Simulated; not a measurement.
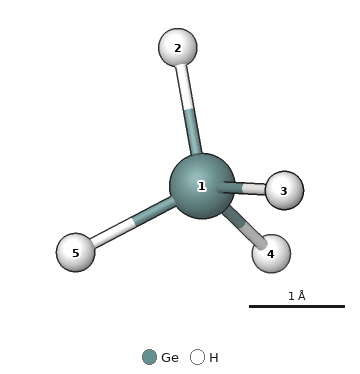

*The starting structure (ball-and-stick view, seen at a tilt; atoms are numbered from 1 in the order of the input). Sticks mark near contacts.*

Bond lengths as drawn: Ge–H 1.53 Å.

**GeH4: molecular dynamics (part 1 of 2)**

System: GeH4.
Method: RKS BHLYP-D4/def2-SVP.

One setting was made poor on purpose. It belongs to a series of runs on one base structure; here: dynamics from the start. Figures and captions count atoms from 1; the log counts them from 0 in places.

### Log
```
Engine: dft, aarch64-unknown-linux-gnu
Functional definition: BHLYP
  parameter a = 0.5
  exchange = (1 - a)*b88_x + a*exact_x
  correlation = lyp_c
572 factors; integrals over basis functions are off by at most 1.4e-4 eV
mean field evaluation 1: about -56575.0744 eV, gradient 9.5e0 eV
mean field evaluation 2: about -56575.1600 eV, gradient 6.5e0 eV
mean field evaluation 4: about -56575.1916 eV, gradient 1.4e-1 eV
mean field evaluation 8: about -56575.1912 eV, gradient 6.1e-4 eV
mean field -56575.19120119 eV, -2079.0999286020 hartree, gradient 5.4e-5 eV, S^2 0.000000; 0 other end points of the search recorded, 0 dependent functions left out
the calculation of the forces begins
reference -56575.19134186 eV, -2079.0999337712 hartree; 18, 18 occupied and 34, 34 virtual orbitals, 572 factors
md step     0: t =     0.00 fs  T =  1500.0 K  F+E_penalty+E_count = -56575.24176746 eV  E_kin = 0.581670 eV  conserved = -56574.66009747 eV  (19 SCF iters)
these checks for a lower state are left out or cut short: starts, cluster_reference, orbital_swaps, neighbouring_geometries, increment
572 factors; integrals over basis functions are off by at most 1.4e-4 eV
mean field evaluation 16: about -56574.8953 eV, gradient 2.8e-5 eV
mean field -56574.89526534 eV, -2079.0890531599 hartree, gradient 2.8e-5 eV, S^2 0.000000; 0 other end points of the search recorded, 0 dependent functions left out
[... from here on the field's lines of each further geometry are left out, up to the last ...]
md step     1: t =     3.00 fs  T =   945.1 K  F+E_penalty+E_count = -56574.94592694 eV  E_kin = 0.366503 eV  conserved = -56574.57942399 eV  (20 SCF iters, 9 dispersion substeps)
md step     2: t =     6.00 fs  T =   553.3 K  F+E_penalty+E_count = -56574.81928948 eV  E_kin = 0.214572 eV  conserved = -56574.60471797 eV  (21 SCF iters, 9 dispersion substeps)
md step     3: t =     9.00 fs  T =   160.0 K  F+E_penalty+E_count = -56574.66597620 eV  E_kin = 0.062060 eV  conserved = -56574.60391617 eV  (21 SCF iters, 9 dispersion substeps)
md step     4: t =    12.00 fs  T =   361.5 K  F+E_penalty+E_count = -56574.72653099 eV  E_kin = 0.140198 eV  conserved = -56574.58633294 eV  (20 SCF iters, 9 dispersion substeps)
md step     5: t =    15.00 fs  T =  1046.2 K  F+E_penalty+E_count = -56575.01576844 eV  E_kin = 0.405707 eV  conserved = -56574.61006183 eV  (23 SCF iters, 9 dispersion substeps)
md step     6: t =    18.00 fs  T =  1191.3 K  F+E_penalty+E_count = -56575.05238306 eV  E_kin = 0.461956 eV  conserved = -56574.59042692 eV  (20 SCF iters, 9 dispersion substeps)
md step     7: t =    21.00 fs  T =  1262.1 K  F+E_penalty+E_count = -56575.11172260 eV  E_kin = 0.489412 eV  conserved = -56574.62231052 eV  (20 SCF iters, 9 dispersion substeps)
md step     8: t =    24.00 fs  T =   563.6 K  F+E_penalty+E_count = -56574.78504663 eV  E_kin = 0.218540 eV  conserved = -56574.56650643 eV  (20 SCF iters, 9 dispersion substeps)
md step     9: t =    27.00 fs  T =   385.0 K  F+E_penalty+E_count = -56574.76897100 eV  E_kin = 0.149314 eV  conserved = -56574.61965689 eV  (21 SCF iters, 9 dispersion substeps)
md step    10: t =    30.00 fs  T =   223.8 K  F+E_penalty+E_count = -56574.66684166 eV  E_kin = 0.086792 eV  conserved = -56574.58004991 eV  (22 SCF iters, 9 dispersion substeps)
md step    11: t =    33.00 fs  T =   515.2 K  F+E_penalty+E_count = -56574.79440184 eV  E_kin = 0.199779 eV  conserved = -56574.59462322 eV  (20 SCF iters, 9 dispersion substeps)
md step    12: t =    36.00 fs  T =  1163.2 K  F+E_penalty+E_count = -56575.08124215 eV  E_kin = 0.451053 eV  conserved = -56574.63018922 eV  (24 SCF iters, 9 dispersion substeps)
md step    13: t =    39.00 fs  T =  1094.2 K  F+E_penalty+E_count = -56574.99995718 eV  E_kin = 0.424300 eV  conserved = -56574.57565698 eV  (20 SCF iters, 9 dispersion substeps)
md step    14: t =    42.00 fs  T =  1180.6 K  F+E_penalty+E_count = -56575.12911821 eV  E_kin = 0.457820 eV  conserved = -56574.67129858 eV  (20 SCF iters, 9 dispersion substeps)
md step    15: t =    45.00 fs  T =   421.1 K  F+E_penalty+E_count = -56574.74549258 eV  E_kin = 0.163292 eV  conserved = -56574.58220107 eV  (21 SCF iters, 9 dispersion substeps)
md step    16: t =    48.00 fs  T =   226.3 K  F+E_penalty+E_count = -56574.69776866 eV  E_kin = 0.087773 eV  conserved = -56574.60999584 eV  (20 SCF iters, 9 dispersion substeps)
md step    17: t =    51.00 fs  T =   410.1 K  F+E_penalty+E_count = -56574.79324221 eV  E_kin = 0.159013 eV  conserved = -56574.63422958 eV  (20 SCF iters, 9 dispersion substeps)
md step    18: t =    54.00 fs  T =   765.2 K  F+E_penalty+E_count = -56574.88024988 eV  E_kin = 0.296716 eV  conserved = -56574.58353418 eV  (20 SCF iters, 9 dispersion substeps)
md step    19: t =    57.00 fs  T =  1405.1 K  F+E_penalty+E_count = -56575.18427140 eV  E_kin = 0.544854 eV  conserved = -56574.63941778 eV  (23 SCF iters, 9 dispersion substeps)
md step    20: t =    60.00 fs  T =  1030.6 K  F+E_penalty+E_count = -56574.98207276 eV  E_kin = 0.399651 eV  conserved = -56574.58242221 eV  (21 SCF iters, 9 dispersion substeps)
md step    21: t =    63.00 fs  T =   836.4 K  F+E_penalty+E_count = -56574.93842706 eV  E_kin = 0.324321 eV  conserved = -56574.61410621 eV  (20 SCF iters, 9 dispersion substeps)
md step    22: t =    66.00 fs  T =   263.0 K  F+E_penalty+E_count = -56574.69514830 eV  E_kin = 0.101998 eV  conserved = -56574.59315029 eV  (20 SCF iters, 9 dispersion substeps)
md step    23: t =    69.00 fs  T =   226.2 K  F+E_penalty+E_count = -56574.67955442 eV  E_kin = 0.087714 eV  conserved = -56574.59184081 eV  (19 SCF iters, 9 dispersion substeps)
md step    24: t =    72.00 fs  T =   660.0 K  F+E_penalty+E_count = -56574.86022922 eV  E_kin = 0.255934 eV  conserved = -56574.60429537 eV  (21 SCF iters, 9 dispersion substeps)
md step    25: t =    75.00 fs  T =   928.9 K  F+E_penalty+E_count = -56574.95066973 eV  E_kin = 0.360196 eV  conserved = -56574.59047366 eV  (20 SCF iters, 9 dispersion substeps)
md step    26: t =    78.00 fs  T =  1366.9 K  F+E_penalty+E_count = -56575.15718917 eV  E_kin = 0.530039 eV  conserved = -56574.62715011 eV  (20 SCF iters, 9 dispersion substeps)
md step    27: t =    81.00 fs  T =   915.0 K  F+E_penalty+E_count = -56574.94579659 eV  E_kin = 0.354822 eV  conserved = -56574.59097439 eV  (21 SCF iters, 9 dispersion substeps)
md step    28: t =    84.00 fs  T =   648.1 K  F+E_penalty+E_count = -56574.90083527 eV  E_kin = 0.251325 eV  conserved = -56574.64951051 eV  (20 SCF iters, 9 dispersion substeps)
md step    29: t =    87.00 fs  T =   169.3 K  F+E_penalty+E_count = -56574.64591959 eV  E_kin = 0.065648 eV  conserved = -56574.58027157 eV  (21 SCF iters, 9 dispersion substeps)
md step    30: t =    90.00 fs  T =   327.8 K  F+E_penalty+E_count = -56574.73332596 eV  E_kin = 0.127127 eV  conserved = -56574.60619915 eV  (20 SCF iters, 9 dispersion substeps)
md step    31: t =    93.00 fs  T =   898.9 K  F+E_penalty+E_count = -56574.99433488 eV  E_kin = 0.348583 eV  conserved = -56574.64575141 eV  (20 SCF iters, 9 dispersion substeps)
md step    32: t =    96.00 fs  T =  1065.5 K  F+E_penalty+E_count = -56574.98244031 eV  E_kin = 0.413192 eV  conserved = -56574.56924804 eV  (20 SCF iters, 9 dispersion substeps)
md step    33: t =    99.00 fs  T =  1393.4 K  F+E_penalty+E_count = -56575.19234789 eV  E_kin = 0.540341 eV  conserved = -56574.65200680 eV  (20 SCF iters, 9 dispersion substeps)
md step    34: t =   102.00 fs  T =   643.8 K  F+E_penalty+E_count = -56574.82178771 eV  E_kin = 0.249663 eV  conserved = -56574.57212449 eV  (20 SCF iters, 9 dispersion substeps)
md step    35: t =   105.00 fs  T =   370.9 K  F+E_penalty+E_count = -56574.74566434 eV  E_kin = 0.143808 eV  conserved = -56574.60185589 eV  (21 SCF iters, 9 dispersion substeps)
md step    36: t =   108.00 fs  T =   230.5 K  F+E_penalty+E_count = -56574.69864606 eV  E_kin = 0.089390 eV  conserved = -56574.60925629 eV  (21 SCF iters, 9 dispersion substeps)
md step    37: t =   111.00 fs  T =   435.5 K  F+E_penalty+E_count = -56574.72844140 eV  E_kin = 0.168860 eV  conserved = -56574.55958108 eV  (20 SCF iters, 9 dispersion substeps)
md step    38: t =   114.00 fs  T =  1213.2 K  F+E_penalty+E_count = -56575.09831508 eV  E_kin = 0.470440 eV  conserved = -56574.62787516 eV  (19 SCF iters, 9 dispersion substeps)
md step    39: t =   117.00 fs  T =  1176.6 K  F+E_penalty+E_count = -56575.03921944 eV  E_kin = 0.456259 eV  conserved = -56574.58295997 eV  (20 SCF iters, 9 dispersion substeps)
the calculation of the forces begins
reference -56575.01157523 eV, -2079.0933274694 hartree; 18, 18 occupied and 34, 34 virtual orbitals, 572 factors
572 factors; integrals over basis functions are off by at most 1.5e-4 eV
mean field -56575.01143328 eV, -2079.0933222528 hartree, gradient 3.4e-5 eV, S^2 0.000000; 1 other end points of the search recorded, 0 dependent functions left out
the calculation of the forces begins
reference -56575.01157523 eV, -2079.0933274694 hartree; 18, 18 occupied and 34, 34 virtual orbitals, 572 factors
md step    40: t =   120.00 fs  T =  1162.8 K  F+E_penalty+E_count = -56575.06206634 eV  E_kin = 0.450909 eV  conserved = -56574.61115777 eV  (19 SCF iters, 9 dispersion substeps)
```

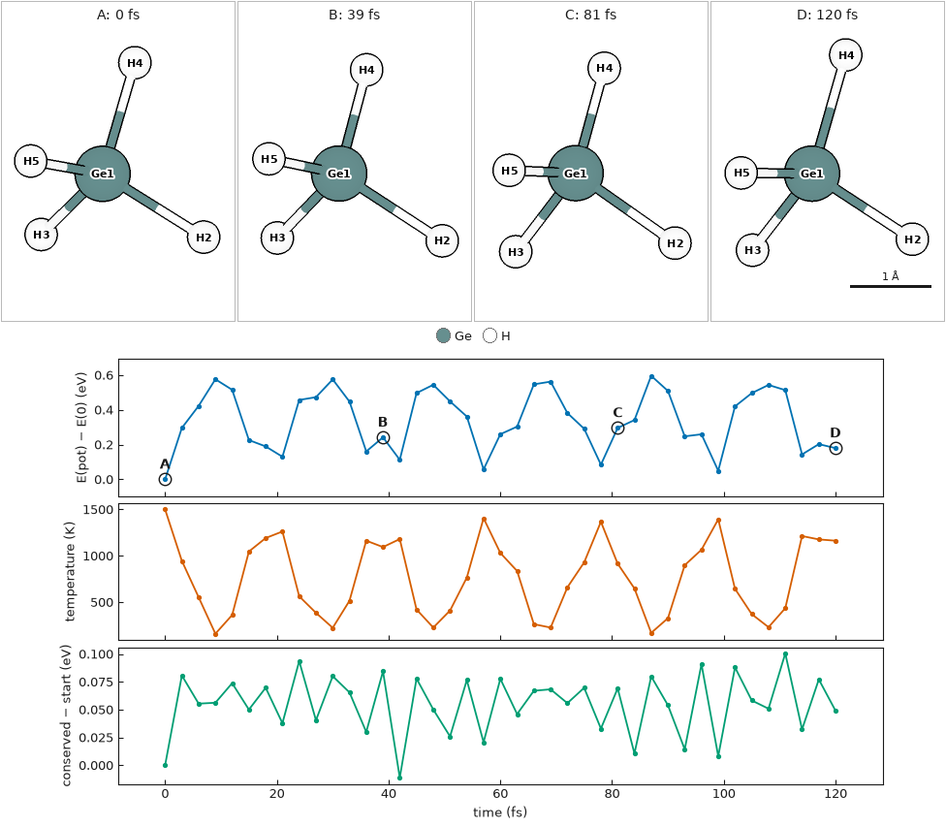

*Frames of the molecular dynamics (ball-and-stick, seen at a tilt) above the curves, on which the letters mark them.*

The trajectory kept here has 41 frames over 120 fs. The temperature starts at 1500 K, ranges from 160 to 1500 K and averages 760 K over the second half. The potential energy ends 0.180 eV above its first value. The conserved quantity stays within 0.11 eV. After an unweighted best fit of the last frame on the first, the root-mean-square displacement is 0.10 Å.

```
Total energy: -56575.06220829 eV, -2079.0951882001 hartree
Atom 0 at     0.000201     0.004065    -0.003020 Å, force    -0.198198    -0.329634     0.447449 eV/Å
Atom 1 at    -0.026638    -0.083768     1.557255 Å, force    -0.061068     0.347539    -0.445009 eV/Å
Atom 2 at     1.512535    -0.123805    -0.380004 Å, force    -0.594413     0.441290    -0.127016 eV/Å
Atom 3 at    -0.834885     1.274350    -0.528516 Å, force     0.847815    -1.014487     0.302816 eV/Å
Atom 4 at    -0.638910    -1.359662    -0.409914 Å, force     0.005865     0.555292    -0.178240 eV/Å
Dipole moment:    -0.002701     0.062182    -0.050412 e Å
```

### Trajectory as extended XYZ (Å, eV, eV/Å), 41 frames, from step=0 to step=40
```
5
Properties=species:S:1:pos:R:3:forces:R:3 step=0 time_fs=0.0 energy=-56575.24177 temperature=1500.0
Ge    0.0004    0.0000    0.0003   -0.0002   0.0000   0.0000
H     0.0001    0.0000    1.5302    0.0002   0.0000   0.0001
H     1.4428    0.0000   -0.5095   -0.0001   0.0000   0.0001
H    -0.7208    1.2491   -0.5098    0.0001   0.0002  -0.0001
H    -0.7208   -1.2491   -0.5098    0.0001  -0.0002  -0.0001
5
Properties=species:S:1:pos:R:3:forces:R:3 step=1 time_fs=3.0 energy=-56574.94593 temperature=945.1
Ge    0.0013    0.0039   -0.0026   -2.1114   0.0164  -0.2452
H     0.0435   -0.1449    1.4900   -0.1946   0.4008   0.7444
H     1.4158   -0.1147   -0.3689    1.1991   0.2485  -0.7580
H    -0.8243    1.3276   -0.5163    0.9770  -1.3780   0.4887
H    -0.7028   -1.3467   -0.3934    0.1299   0.7123  -0.2300
5
Properties=species:S:1:pos:R:3:forces:R:3 step=2 time_fs=6.0 energy=-56574.81929 temperature=553.3
Ge   -0.0003    0.0078   -0.0058   -0.5335  -1.0402   0.7259
H     0.0701   -0.2553    1.5139   -0.2748   0.7734   0.1417
H     1.4920   -0.2081   -0.2935   -0.1198   0.5605  -0.6289
H    -0.8435    1.2874   -0.4808    0.9199  -1.0321   0.3217
H    -0.6736   -1.3829   -0.2969    0.0081   0.7383  -0.5604
5
Properties=species:S:1:pos:R:3:forces:R:3 step=3 time_fs=9.0 energy=-56574.66598 temperature=160.0
Ge   -0.0025    0.0104   -0.0082    2.1975  -3.1180   2.2833
H     0.0731   -0.2991    1.5500   -0.2468   0.9635  -0.4777
H     1.5580   -0.2531   -0.2723   -1.1275   0.7710  -0.4541
H    -0.7835    1.1582   -0.4176   -0.5137   1.3015  -0.5443
H    -0.6437   -1.3555   -0.2487   -0.3096   0.0820  -0.8072
5
Properties=species:S:1:pos:R:3:forces:R:3 step=4 time_fs=12.0 energy=-56574.72653 temperature=361.5
Ge   -0.0020    0.0093   -0.0078    2.3064  -2.9293   2.3997
H     0.0548   -0.2599    1.5450   -0.1835   0.8116  -0.3464
H     1.5268   -0.2317   -0.2903   -0.7238   0.6752  -0.4554
H    -0.7678    1.1412   -0.4012   -0.8792   1.8628  -0.7643
H    -0.6404   -1.3210   -0.2700   -0.5199  -0.4203  -0.8336
5
Properties=species:S:1:pos:R:3:forces:R:3 step=5 time_fs=15.0 energy=-56575.01577 temperature=1046.2
Ge    0.0011    0.0047   -0.0045   -1.3442  -0.1483   0.6252
H     0.0207   -0.1507    1.5101   -0.1244   0.4256   0.3577
H     1.4332   -0.1522   -0.3474    0.8735   0.3573  -0.6742
H    -0.8278    1.2847   -0.4507    0.7606  -0.8382   0.1393
H    -0.6820   -1.3228   -0.3631   -0.1656   0.2037  -0.4480
5
Properties=species:S:1:pos:R:3:forces:R:3 step=6 time_fs=18.0 energy=-56575.05238 temperature=1191.3
Ge    0.0027    0.0000   -0.0005   -2.0492   0.5844  -0.6114
H    -0.0242   -0.0049    1.5060    0.0083   0.0155   0.4688
H     1.4149   -0.0418   -0.4627    0.7382   0.1392  -0.3793
H    -0.8223    1.3559   -0.4882    0.9773  -1.4892   0.3692
H    -0.7378   -1.3069   -0.4948    0.3253   0.7502   0.1528
5
Properties=species:S:1:pos:R:3:forces:R:3 step=7 time_fs=21.0 energy=-56575.11172 temperature=1262.1
Ge    0.0018   -0.0041    0.0027   -0.1374   0.7945  -0.8101
H    -0.0683    0.1422    1.5424    0.2088  -0.4285  -0.3246
H     1.4602    0.0805   -0.6106   -0.7343  -0.2095   0.5573
H    -0.7325    1.2988   -0.4938    0.2645  -0.5698   0.0805
H    -0.7656   -1.2265   -0.6133    0.3985   0.4134   0.4969
5
Properties=species:S:1:pos:R:3:forces:R:3 step=8 time_fs=24.0 energy=-56574.78505 temperature=563.6
Ge    0.0008   -0.0072    0.0050    1.7520   0.1579   0.0380
H    -0.0944    0.2524    1.5507    0.3157  -0.7750  -0.6222
H     1.4422    0.1848   -0.7105   -0.8824  -0.5715   1.0034
H    -0.6200    1.1926   -0.4926   -1.1381   1.8128  -0.7604
H    -0.7590   -1.1105   -0.6891   -0.0471  -0.6242   0.3412
5
Properties=species:S:1:pos:R:3:forces:R:3 step=9 time_fs=27.0 energy=-56574.76897 temperature=385.0
Ge    0.0019   -0.0101    0.0074    0.6477   1.7153  -0.6834
H    -0.0933    0.2959    1.5055    0.2368  -0.7551  -0.0495
H     1.3482    0.2398   -0.7240    0.1411  -0.6285   0.6977
H    -0.6055    1.2426   -0.5568   -0.6929   0.7151  -0.1834
H    -0.7565   -1.0482   -0.7354   -0.3328  -1.0467   0.2187
5
Properties=species:S:1:pos:R:3:forces:R:3 step=10 time_fs=30.0 energy=-56574.66684 temperature=223.8
Ge    0.0037   -0.0110    0.0089   -2.0160   2.2202  -2.1302
H    -0.0719    0.2743    1.4560    0.0557  -0.4881   0.9552
H     1.2664    0.2407   -0.6774    1.7246  -0.3672  -0.1776
H    -0.6507    1.3542   -0.6369    0.1269  -1.0542   0.6909
H    -0.7827   -1.0761   -0.7629    0.1087  -0.3107   0.6618
5
Properties=species:S:1:pos:R:3:forces:R:3 step=11 time_fs=33.0 energy=-56574.79440 temperature=515.2
Ge    0.0031   -0.0092    0.0079   -1.6915   2.1193  -2.2946
H    -0.0456    0.2107    1.4888    0.0140  -0.4249   0.4897
H     1.3331    0.2100   -0.6461    0.8274  -0.4431   0.1178
H    -0.6850    1.3750   -0.6574    0.4162  -1.4113   0.8937
H    -0.7995   -1.1307   -0.7334    0.4338   0.1600   0.7934
```

The BHLYP-D4/def2-SVP dynamics run behind this (5 atoms in its input) took 32 s (wall time) on one thread of Arm Neoverse V2, with a peak memory of 0.095 GiB. Launch command: `dft run input.yaml --threads 1 --pin off --max-ram 2048MiB --backend cpu --events-out ev --progress --plain --runs-dir out`. The host was shared with other jobs. The program was a development build.
